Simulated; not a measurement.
# K (Im-3m) as a conductor: channels at the Fermi level, part 2 of 2

Wanted: the ballistic conductance of K (Im-3m) along low-index directions, as a figure of merit for narrow wires.

unnamed code; plane-wave DFT, PBE, PAW files; ballistic transport by layer matching (Landauer), zero bias.

So far, lead conductance per cell (G₀): step 3 (current along the normal of (100)) 1.22.

### 5. Figures of merit

This step: plane-wave DFT, PBE, PAW files; ballistic transport by layer matching (Landauer), zero bias; Drude sums at 300 K from the states by energy.

This step gave:

- neutral level: -2.63e-4 eV from the run's Fermi level
- DOS at the Fermi level: 0.7887 states/eV a cell
- DOS at the Fermi level per atom: 0.7887 states/eV an atom
- plasma energies: 4.123, 4.123, 4.123 eV
- r.m.s. Fermi speed: 789864 m/s
- resistivity × relaxation time, principal values: 2.88e-21, 2.88e-21, 2.88e-21 Ω m s
- resistivity × relaxation time: 2.88e-21 Ω m s

Conductivity over relaxation time, 300 K, Cartesian axes of the cell (S/(m s)):

```
347495000000000032768                  -204                   204
                 -204 347495000000000032768                   204
                  204                   204 347495000000000032768
```

Table of density of states, thermal kernel of 300 K by energy, zero at the neutral level; read off at these points:

```tsv
energy (eV)	density of states, thermal kernel of 300 K (states/eV a cell)
-1.4	0.384
-1.2	0.444
-1.0	0.501
-0.8	0.557
-0.6	0.612
-0.4	0.669
-0.2	0.727
0.0	0.789
0.2	0.856
0.4	0.950
0.6	0.907
0.8	1.12
1.0	1.23
1.2	1.34
1.4	1.43
```

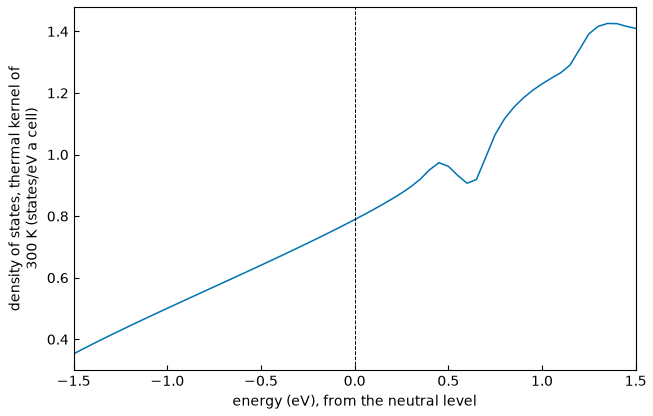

Density of states, thermal kernel of 300 K against energy.

Table of squared plasma energy, xx = yy = zz by chemical potential, zero at the neutral level:

```tsv
chemical potential (eV)	squared plasma energy, xx = yy = zz (eV²)
-1.4	3.57
-1.2	5.11
-1.0	6.81
-0.8	8.65
-0.6	10.6
-0.4	12.7
-0.2	14.8
0.0	17.0
0.2	19.2
0.4	20.9
0.6	19.6
0.8	22.2
1.0	24.2
1.2	23.7
1.4	23.3
```

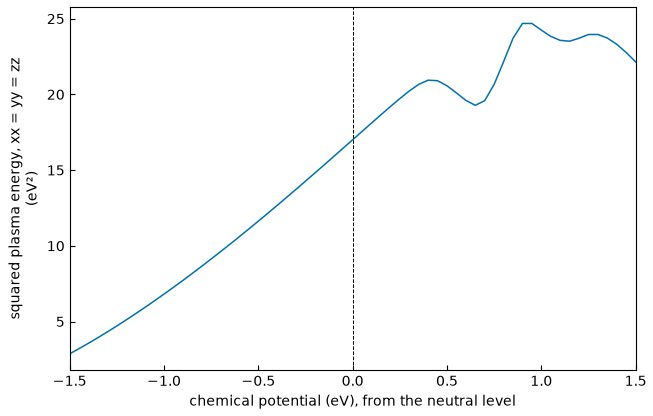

Squared plasma energy, xx = yy = zz, plotted against chemical potential.

The last column is rho x lambda for a spherical Fermi surface alone. Sharvin, by row:

```tsv
run	G per area (S/m²)	0.75 / (G per area) (Ω m²)
hkl100	3.34e14	2.25e-15
hkl110	3.30e14	2.27e-15
```

### 6. Transmission mesh of span 20 Å

This rung of the mesh ladder takes 6×6 points.

This step: plane-wave DFT, PBE, PAW files; ballistic transport by layer matching (Landauer), zero bias.

input.yaml

```yaml
crystal:
  lattice:
    - [4.6141833514, 0.0, 0.0]
    - [-1.5380611171, 4.3502937832, 0.0]
    - [0.0, 0.0, 7.5349298603]
  atoms:
    - { symbol: K, position: [0.0, 0.0, 0.0] }
    - { symbol: K, position: [0.5, 0.5, 0.5] }
hamiltonian:
  xc: pbe
scf:
  occupations: { method: fermi_dirac, width: 0.1 }
kpoints:
  mp_grid: { grid: [9, 9, 6] }
output:
  transmission: { leads: [[0, 0]], kmesh: [6, 6], e_range: [-0.27, 0.27], de: 0.036 }
```

Launch:

```console
dft run input.yaml --threads 4 --pin off --max-ram 14336MiB --backend cpu --events-out ev --progress --plain --runs-dir out
```

Numbers of over 12 decimals in the logs are rounded to 6 here.

Output:

```text
[...]
Crystal: 2 atoms, lattice volume = 151.249 Å³
Basis set: ecut = 420 eV, 2965 PW (Γ)
Bands: 13, of which v1, the nominal top of the filled ones, is band 9 counted from 1 (8 counted from 0)
Symmetry: 16 space group operations
[...]
k-points: 100 of 486
[...]
SCF iter   1: F=—  HF=-3075.594023 eV  |F-HF|=—  |Δ(HF+E_count)|=         —  Δρ=3.26e-4  dr2=9.44e-5  ethr=1.77e-3  ⟨swp⟩=6.1  Hψ=8292  notcnv=0
[...]
SCF iter   6: F=-3075.593572 eV  HF=-3075.593572 eV  |F-HF|=8.49e-9  |Δ(HF+E_count)|=   7.13e-8  Δρ=3.38e-6  dr2=1.35e-8  ethr=5.56e-10  ⟨swp⟩=3.6  Hψ=4640  notcnv=0
SCF 1 converged in 6 iterations: F = -3075.593572 eV  dr2 = 1.35e-8
[...]
transmission: 20 of 130 steps passed
transmission: 30 of 130 steps passed
[...]
transmission: 130 of 130 steps passed
SCF converged after 6 iterations
Free energy (F): -3075.593572 eV
[...]
Internal energy: -3075.542645 eV  (E = F + TS)
E sigma→0 (E₀):  -3075.568109 eV
Entropy (-TS):   -0.050927 eV (-25.463 meV/atom)
Fermi energy:    1.655144 eV
[...]
--- Band table (eV; the first three rows and the last of 100) ---
  k-point 0: bands = [... 5 lower, -13.9488, -13.9488, -13.9487, -0.4680, 2.0952, 2.3217, 4.8018, 5.9047]
  k-point 1: bands = [... 5 lower, -13.9502, -13.9488, -13.9487, -0.3836, 1.4631, 2.9984, 4.8547, 5.7766]
  k-point 2: bands = [... 5 lower, -13.9540, -13.9488, -13.9487, -0.1338, 0.8117, 3.7861, 5.0090, 5.2809]
  k-point 99: bands = [... 5 lower, -13.9807, -13.9712, -13.9712, 2.2886, 2.2886, 3.1873, 3.1873, 4.8670]
--- Transmission ---
  basis      : 173 plane waves across, 10 finite elements along
  points     : 13, standing for a mesh of 6 x 6
[...]
crystal 0  : K2, at the sites [0, 0], period 7.5349 Å: whole cells are its period
[...]
filled         : 2.3 meV under the level at which it is neutral
    channels       : 9.722222e-1 a spin
[...]
slowest decay  : 0.2723 /Å at (0.3333, 0.3333)
```

Run time: 22 s. Hardware: 4 threads of Arm Neoverse V2, shared host; peak memory 0.62 GiB; 81 s of CPU time.

The run finished with changed settings (output.transmission.kmesh = [6, 6]); it serves as a test.

### 7. Transmission mesh of span 40 Å

This rung of the mesh ladder takes 10×10 points.

Changes to input.yaml since step 6:

```diff
@@ -15,2 +15,6 @@
 output:
-  transmission: { leads: [[0, 0]], kmesh: [6, 6], e_range: [-0.27, 0.27], de: 0.036 }
+  transmission:
+    leads: [[0, 0]]
+    kmesh: [10, 10]
+    e_range: [-0.27, 0.27]
+    de: 0.036
```

Output:

```text
[...]
Crystal: 2 atoms, lattice volume = 151.249 Å³
Basis set: ecut = 420 eV, 2965 PW (Γ)
Bands: 13, of which v1, the nominal top of the filled ones, is band 9 counted from 1 (8 counted from 0)
Symmetry: 16 space group operations
[...]
k-points: 100 of 486
[...]
SCF iter   1: F=—  HF=-3075.594023 eV  |F-HF|=—  |Δ(HF+E_count)|=         —  Δρ=3.26e-4  dr2=9.44e-5  ethr=1.77e-3  ⟨swp⟩=6.1  Hψ=8292  notcnv=0
[...]
SCF iter   6: F=-3075.593572 eV  HF=-3075.593572 eV  |F-HF|=8.49e-9  |Δ(HF+E_count)|=   7.13e-8  Δρ=3.38e-6  dr2=1.35e-8  ethr=5.56e-10  ⟨swp⟩=3.6  Hψ=4640  notcnv=0
SCF 1 converged in 6 iterations: F = -3075.593572 eV  dr2 = 1.35e-8
[...]
transmission: 40 of 310 steps passed
transmission: 70 of 310 steps passed
[...]
transmission: 310 of 310 steps passed
SCF converged after 6 iterations
Free energy (F): -3075.593572 eV
[...]
Internal energy: -3075.542645 eV  (E = F + TS)
E sigma→0 (E₀):  -3075.568109 eV
Entropy (-TS):   -0.050927 eV (-25.463 meV/atom)
Fermi energy:    1.655144 eV
[...]
--- Band table (eV; the first three rows and the last of 100) ---
  k-point 0: bands = [... 5 lower, -13.9488, -13.9488, -13.9487, -0.4680, 2.0952, 2.3217, 4.8018, 5.9047]
  k-point 1: bands = [... 5 lower, -13.9502, -13.9488, -13.9487, -0.3836, 1.4631, 2.9984, 4.8547, 5.7766]
  k-point 2: bands = [... 5 lower, -13.9540, -13.9488, -13.9487, -0.1338, 0.8117, 3.7861, 5.0090, 5.2809]
  k-point 99: bands = [... 5 lower, -13.9807, -13.9712, -13.9712, 2.2886, 2.2886, 3.1873, 3.1873, 4.8670]
--- Transmission ---
  basis      : 173 plane waves across, 10 finite elements along
  points     : 31, standing for a mesh of 10 x 10
[...]
crystal 0  : K2, at the sites [0, 0], period 7.5349 Å: whole cells are its period
[...]
filled         : 4.1 meV over the level at which it is neutral
    channels       : 9.100000e-1 a spin
[...]
slowest decay  : 0.1809 /Å at (0.5000, 0.4000)
```

The job ended after 49 s (4 threads; peak memory 0.61 GiB).

The run finished with changed settings (output.transmission.kmesh = [10, 10]); it serves as a test.

### 8. Transmission mesh of span 130 Å: output.transmission.kmesh = [30, 30]

This rung of the mesh ladder takes 30×30 points.

Changes to input.yaml since step 7:

```diff
@@ -17,3 +17,3 @@
     leads: [[0, 0]]
-    kmesh: [10, 10]
+    kmesh: [30, 30]
     e_range: [-0.27, 0.27]
```

Output:

```text
[...]
Crystal: 2 atoms, lattice volume = 151.249 Å³
Basis set: ecut = 420 eV, 2965 PW (Γ)
Bands: 13, of which v1, the nominal top of the filled ones, is band 9 counted from 1 (8 counted from 0)
Symmetry: 16 space group operations
[...]
k-points: 100 of 486
[...]
SCF iter   1: F=—  HF=-3075.594023 eV  |F-HF|=—  |Δ(HF+E_count)|=         —  Δρ=3.26e-4  dr2=9.44e-5  ethr=1.77e-3  ⟨swp⟩=6.1  Hψ=8292  notcnv=0
[...]
SCF iter   6: F=-3075.593572 eV  HF=-3075.593572 eV  |F-HF|=8.49e-9  |Δ(HF+E_count)|=   7.13e-8  Δρ=3.38e-6  dr2=1.35e-8  ethr=5.56e-10  ⟨swp⟩=3.6  Hψ=4640  notcnv=0
SCF 1 converged in 6 iterations: F = -3075.593572 eV  dr2 = 1.35e-8
[...]
transmission: 250 of 2410 steps passed
transmission: 490 of 2410 steps passed
[...]
transmission: 2410 of 2410 steps passed
SCF converged after 6 iterations
Free energy (F): -3075.593572 eV
[...]
Internal energy: -3075.542645 eV  (E = F + TS)
E sigma→0 (E₀):  -3075.568109 eV
Entropy (-TS):   -0.050927 eV (-25.463 meV/atom)
Fermi energy:    1.655144 eV
[...]
--- Band table (eV; the first three rows and the last of 100) ---
  k-point 0: bands = [... 5 lower, -13.9488, -13.9488, -13.9487, -0.4680, 2.0952, 2.3217, 4.8018, 5.9047]
  k-point 1: bands = [... 5 lower, -13.9502, -13.9488, -13.9487, -0.3836, 1.4631, 2.9984, 4.8547, 5.7766]
  k-point 2: bands = [... 5 lower, -13.9540, -13.9488, -13.9487, -0.1338, 0.8117, 3.7861, 5.0090, 5.2809]
  k-point 99: bands = [... 5 lower, -13.9807, -13.9712, -13.9712, 2.2886, 2.2886, 3.1873, 3.1873, 4.8670]
--- Transmission ---
  basis      : 173 plane waves across, 10 finite elements along
  points     : 241, standing for a mesh of 30 x 30
[...]
crystal 0  : K2, at the sites [0, 0], period 7.5349 Å: whole cells are its period
[...]
filled         : 4.5 meV under the level at which it is neutral
    channels       : 8.588889e-1 a spin
[...]
slowest decay  : 0.0426 /Å at (0.4667, 0.1000)
```

Elapsed: 6 min, on 4 threads; peak memory 0.65 GiB; 22 min of CPU time.

This step gave:

```yaml
ballistic_conductance_of_the_lead: 3.29e14 S/m²
estimated_errors_of_the_lead_s_conductance: 0, 2.3, 0.3 % (band edges, k-mesh, distance from neutral)
lead_conductance_per_cell: 0.8514 G₀
```

Per spin. The open channels, zone mean, lead by energy, zero at the Fermi level:

```tsv
energy (eV)	open channels, zone mean, lead
-0.270	0.73
-0.234	0.752
-0.198	0.766
-0.162	0.788
-0.126	0.792
-0.090	0.812
-0.054	0.821
-0.018	0.841
0.018	0.859
0.054	0.881
0.090	0.894
0.126	0.908
0.162	0.934
0.198	0.934
0.234	0.954
0.270	0.977
```

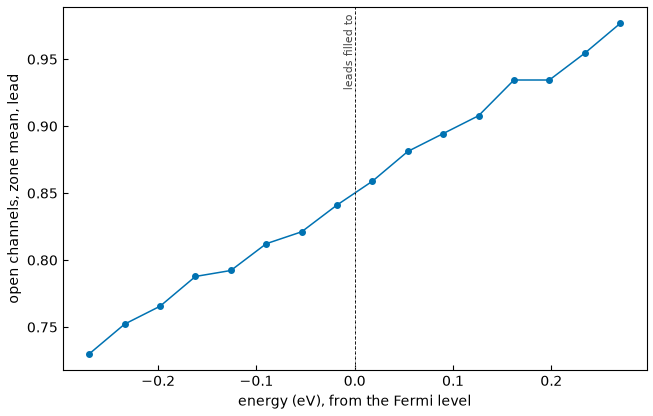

Open channels, zone mean, lead, plotted against energy.

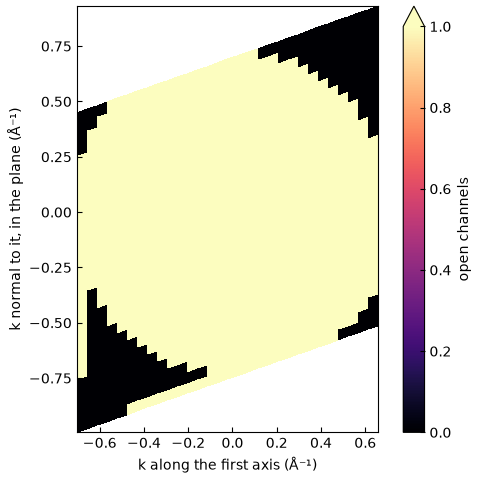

Open channels over k1 and k2. At -0.0180 eV from the Fermi level (the log's summary may quote the solved energy on the other side of it).

K parallel (0, 0); listed up to 1.5 Å⁻¹. Table of Im kz of the slowest decaying states by energy, zero at the Fermi level:

```tsv
energy (eV)	decay 1 (Å⁻¹)	decay 2 (Å⁻¹)	decay 3 (Å⁻¹)	decay 4 (Å⁻¹)
-0.270	0.862	1.02	1.06	1.18
-0.234	0.859	1.02	1.06	1.17
-0.198	0.855	1.01	1.06	1.17
-0.162	0.852	1.01	1.05	1.16
-0.126	0.848	1.00	1.05	1.16
-0.090	0.845	0.997	1.05	1.16
-0.054	0.841	0.992	1.04	1.15
-0.018	0.838	0.987	1.04	1.15
0.018	0.834	0.981	1.04	1.15
0.054	0.831	0.976	1.03	1.14
0.090	0.827	0.971	1.03	1.14
0.126	0.823	0.966	1.02	1.13
0.162	0.820	0.960	1.02	1.13
0.198	0.816	0.955	1.02	1.13
0.234	0.812	0.949	1.01	1.12
0.270	0.809	0.944	1.01	1.12
```

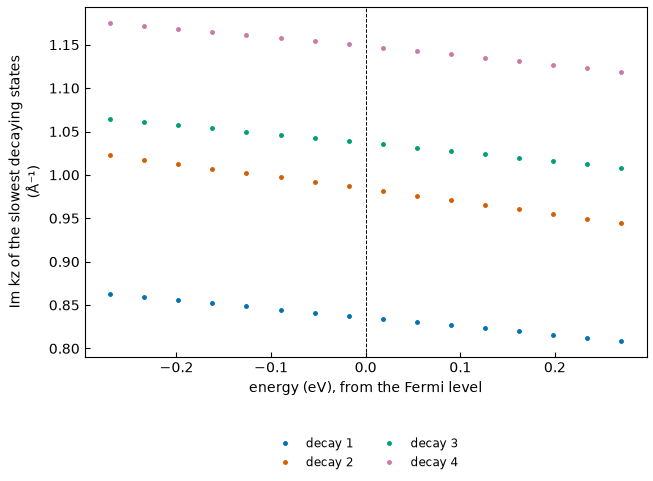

Im kz of the slowest decaying states, plotted against energy.

### 9. Conductance against the mesh

This step: plane-wave DFT, PBE, PAW files; ballistic transport by layer matching (Landauer), zero bias; conductance against the mesh across the current.

The ballistic conductance of the lead by span of the mesh:

```tsv
span of the mesh (Å)	ballistic conductance of the lead (S/m²)
20.0	3.6e14
40.0	3.4e14
70.0	3.3e14
130.0	3.3e14
```

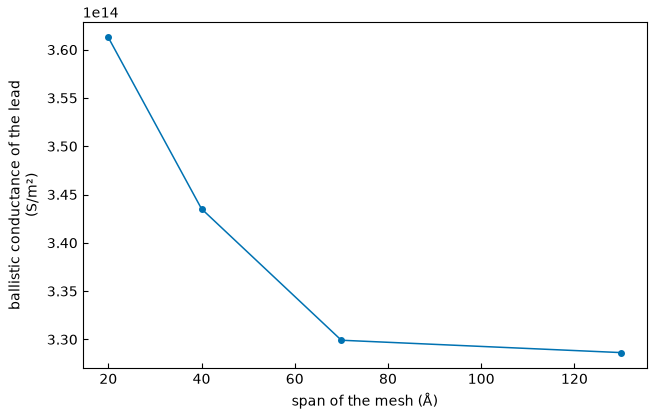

Ballistic conductance of the lead, plotted against span of the mesh.

### 10. What came out

```
Sharvin conductance along the normal of (100) : 3.3e14 S/m²
Sharvin conductance along the normal of (110) : 3.3e14 S/m²
DOS at the Fermi level per atom               : 0.789 states/eV an atom
r.m.s. Fermi speed                            : 7.9e5 m/s
resistivity × relaxation time                 : 2.9e-21 Ω m s
```

What this shows: K (Im-3m) conducts ballistically at 0.33 to 0.33×10¹⁵ S/m², below copper's free-electron value, G0 k_F²/4π = 1.14×10¹⁵ S/m² for k_F = 1.36 Å⁻¹. The mean over these directions is 0.33×10¹⁵ S/m²; for a spherical Fermi surface 3/(4 G/A) would give ρλ = 23×10⁻¹⁶ Ω m², and narrow wires want a small ρλ. The best direction conducts 1.1 % more than the worst; with an error estimate of up to 8.8 % on each value, that isn't resolved. With the measured resistivity, 7.47 µΩ cm at 300 K (CRC Handbook of Chemistry and Physics, 84th ed., 2003, Electrical Resistivity of Pure Metals), ρτ gives a relaxation time of 39 fs and a mean free path near 30 nm. A ballistic conductance counts channels; it says nothing of how often electrons scatter. Among the rungs at advised settings, the program's error estimates for the conductances, leads' steps apart, run from 5.1 to 8.8 %.

[Logs are printed without paths, hosts, clocks, repeated set-up lines and the standing remarks that a program may print on its own settings, such as how far it seeks lower states.]

[Hosts, paths, dates, database ids (printed as entryN), source tags and the programs' standing remarks are cut or masked in the printed files.]
